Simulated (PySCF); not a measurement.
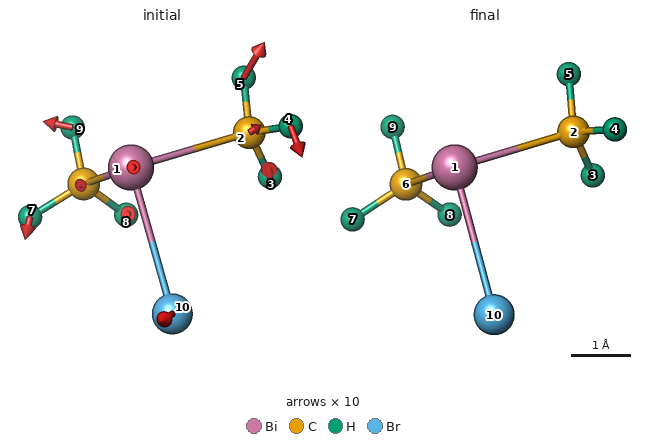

The structure of C2H6BiBr before (left) and after (right) a relaxation, at one scale. The red arrows give the displacements, magnified 10 times.

Style: ball-and-stick. Shown at a tilt.

The start comes from GFN2-xTB.

These are results of PBE0-D3(BJ)/def2-SVP geometry optimisation, gas phase (PySCF), not measurements. 

### What changed between the two?

The relaxation stopped without meeting its thresholds, so the last structure isn't shown to be converged. The largest move after the best rigid fit is that of H5, 0.086 Å. By element the largest moves are H 0.086 Å, Br 0.077 Å, Bi 0.032 Å, C 0.027 Å. Some distances before and after: C2–H3 1.081 → 1.098 Å, Bi1–Br10 2.613 → 2.627 Å, Bi1–C2 2.260 → 2.265 Å. Over 40 geometry steps the energy falls by 1.25 kcal/mol. The largest force component goes from 0.59 to 0.044 eV/Å. The run took of the order of 3 core-minutes on a shared host.
